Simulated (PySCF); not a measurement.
C₄H₁₁OSi (SMILES [CH2]O[Si](C)(C)C) (doublet)

```yaml
atoms:
  - { symbol: C, position_ang: [2.3739, 0.5391, -0.8259] }
  - { symbol: O, position_ang: [1.2345, -0.1562, -0.9080] }
  - { symbol: Si, position_ang: [-0.1707, -0.1362, -0.0493] }
  - { symbol: C, position_ang: [-1.1841, -1.4798, -0.9235] }
  - { symbol: C, position_ang: [0.1531, -0.5529, 1.7867] }
  - { symbol: C, position_ang: [-1.0042, 1.5797, -0.1496] }
  - { symbol: H, position_ang: [2.5044, 1.2947, -0.0762] }
  - { symbol: H, position_ang: [3.1322, 0.3039, -1.5453] }
  - { symbol: H, position_ang: [-1.3395, -1.2432, -1.9710] }
  - { symbol: H, position_ang: [-0.6911, -2.4453, -0.8750] }
  - { symbol: H, position_ang: [-2.1594, -1.5842, -0.4606] }
  - { symbol: H, position_ang: [0.6323, -1.5226, 1.8910] }
  - { symbol: H, position_ang: [-0.7675, -0.5792, 2.3609] }
  - { symbol: H, position_ang: [0.8055, 0.1829, 2.2500] }
  - { symbol: H, position_ang: [-0.3730, 2.3521, 0.2824] }
  - { symbol: H, position_ang: [-1.2039, 1.8628, -1.1796] }
  - { symbol: H, position_ang: [-1.9495, 1.5965, 0.3831] }
```

Geometry: GFN2-xTB.

Level of theory: UKS B3LYP, pcH-1 on C H O Si, non-relativistic, mean-field spin-orbit, GIAO (PySCF 2.14.0, density-fitted response routines).

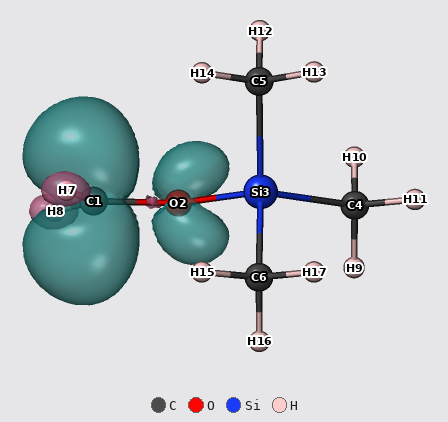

Figure 1. Isosurfaces of the spin density at +0.02 (teal) and −0.02 e/Å³ (pink), seen from one side.

Describe the spin distribution.

Answer. The unpaired spin (1 electron) lies mostly on C1 (about 0.7) and O2 (about 0.2), in electrons by Hirshfeld's partition.

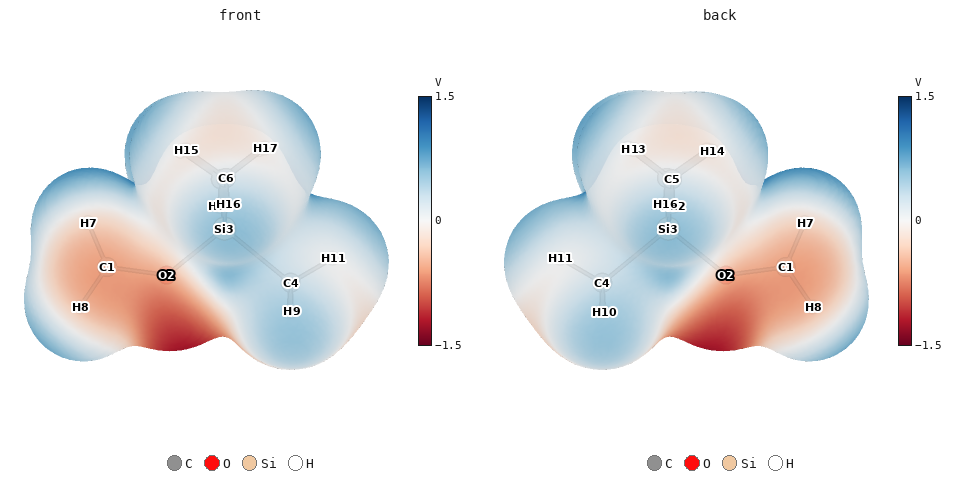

Figure 2. The molecular electrostatic potential painted on the density surface at 0.002 e/bohr³, seen from the front and from behind; the colour scale runs from red (negative) to blue (positive).

Where is the surface potential most negative and most positive?

Answer. The most negative region (about −1.2 V) lies over O2, the most positive (about +1.2 V) over Si3. O2 is a likely acceptor of a hydrogen bond.

The PySCF run behind this (17 atoms in its input) took 59 s (wall time) on one thread of Arm Neoverse V2, with a peak memory of 1 GiB. The host was shared with other jobs.
